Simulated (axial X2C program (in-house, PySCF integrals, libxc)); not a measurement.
**TaF: relativistic diatomic calculation**

TaF, single determinant with Ω = 1. Computed at this level: HF, two-component X2C with atomic mean-field Coulomb and Gaunt terms, Ta dyall-cv3z, F dyall-av3z (cores contracted) (axial X2C program (in-house, PySCF integrals, libxc)).

### Input
```
{"zs": [73, 9], "q": 0, "bas": ["dyall-cv3z", "dyall-av3z"], "levels": ["PBE0", "HF", "BLYP"], "cc": true, "r0": 2.1, "thr": -1.0, "nmax": 90, "npts": 10, "nst": 2, "ntry": 6}
```

The line is the task of a batch: nuclear charges, charge, bases, the levels to run, a first guess of the distance and further settings. This report covers HF with spin-orbit coupling. The log is that of the reference distance 1.809 Å.

Launched within a batch (the task file carries these settings):
```bash
python <driver script> task.json out
```

### Log
```
two-component X2C + atomic mean field  HF
basis functions 239  fitting functions 1179  grid points 5075
iter        total energy     max residual
   1     -15698.006318953     5.96e-01
   2     -15698.058955143     2.54e-02
   3     -15698.061694611     2.87e-02
   4     -15698.065595277     3.02e-03
   5     -15698.066958708     2.13e-03
   6     -15698.067964685     2.02e-03
   7     -15698.069580930     1.97e-03
   8     -15698.070945019     1.80e-03
   9     -15698.071455859     1.68e-03
  10     -15698.072059233     1.49e-03
  11     -15698.073025119     9.86e-04
  12     -15698.073342171     7.40e-04
  13     -15698.073495232     3.44e-04
  14     -15698.073508798     2.82e-04
  15     -15698.073518375     2.53e-04
  16     -15698.073536402     3.18e-04
  17     -15698.073547819     2.02e-04
  18     -15698.073556918     1.77e-04
  19     -15698.073559911     7.92e-05
  20     -15698.073560487     2.18e-05
  21     -15698.073560542     1.19e-05
  22     -15698.073560553     5.04e-06
  23     -15698.073560556     1.76e-06
  24     -15698.073560557     9.57e-07
converged
one-electron -21922.37719726  Coulomb 6371.28988767  exact exchange -325.82095904  xc functional 0.00000000  nuclear repulsion 192.18873829  atomic mean-field constant -13.35403022
correlated 12  virtual 314  natural virtual 90  E(MP2) -0.345292244  MP2 remainder -0.017172566
iter   CCSD correlation   residual
   1     -0.322620566   1.44e-01
   2     -0.332127736   7.82e-02
   3     -0.336880791   4.45e-02
   4     -0.337186865   2.27e-02
   5     -0.337638263   1.28e-02
   6     -0.337841933   6.70e-03
   7     -0.337864688   4.03e-03
   8     -0.337944599   2.35e-03
   9     -0.337922070   1.28e-03
  10     -0.337940330   6.49e-04
  11     -0.337933240   3.68e-04
  12     -0.337935502   2.04e-04
  13     -0.337934572   1.05e-04
  14     -0.337934789   5.35e-05
  15     -0.337934775   3.11e-05
  16     -0.337934550   2.09e-05
  17     -0.337934295   1.30e-05
  18     -0.337934114   8.17e-06
  19     -0.337933896   5.35e-06
  20     -0.337933928   3.43e-06
  21     -0.337933863   2.36e-06
  22     -0.337933867   1.40e-06
(T) -0.012495756150306984  T1 0.0515  D1 0.1535  max T2 0.089
```

### The points of the curve

```
R (Å)    E (hartree)  dipole (D; origin at the first atom, positive when the second is positive)  highest filled (eV)  lowest empty (eV)
1.700  −15698.058743                                                                        0.03                −6.91               0.59
1.755  −15698.068684                                                                       −0.30                −7.05               0.57
1.809  −15698.073561                                                                       −0.65                −7.19               0.55
1.872  −15698.074439                                                                       −1.10                −7.36               0.53
1.936  −15698.071572                                                                       −1.61                −7.55               0.49
```

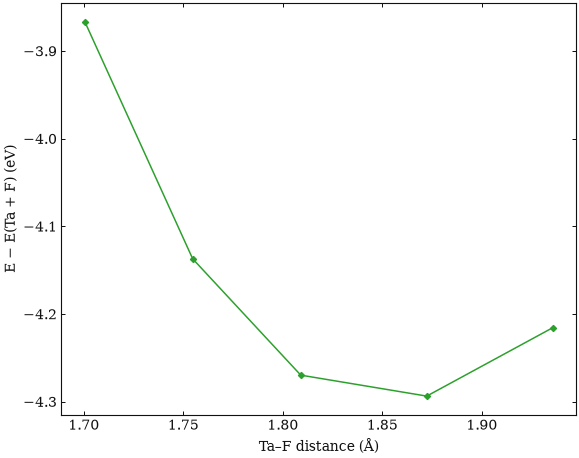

Figure 1. Energy at 5 bond lengths, for one set of occupations held fixed; the line joins the points. A polynomial of degree 3 through 5 points gives rₑ = 1.853 Å, ωₑ = 666.4 cm⁻¹ and Bₑ = 0.2856 cm⁻¹. The minimum lies 4.30 eV below Ta + F, each computed as one determinant at the same level.

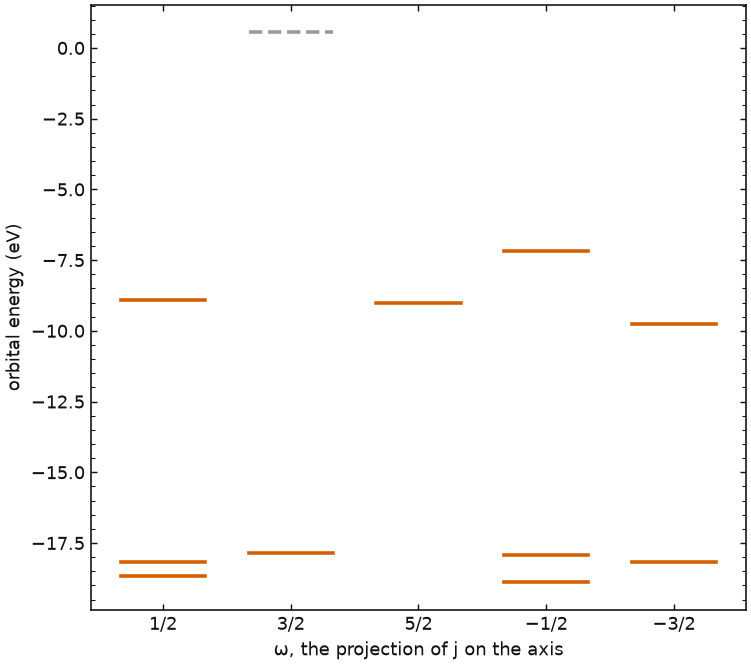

Figure 2. Orbital energies near the frontier at 1.81 Å, filled (solid) and empty (dashed). The highest filled spinor (−1/2; 42 % Ta s, 33 % Ta p) lies at −7.19 eV, the lowest empty one (3/2; 86 % Ta p, 8 % Ta d) at 0.55 eV.

### Results in brief

- outcome: converged
- bond length rₑ: 1.853 Å
- ωₑ: 666.4 cm⁻¹
- energy at the minimum: −15698.07463 hartree
- depth below the fragments: 4.30 eV
- hardware: 1 CPU thread, shared host
- wall time: 8.8 s

### Notes

Hartree–Fock lacks correlation, so it usually binds too weakly. Caveats: 5 of the 10 points asked for were kept.
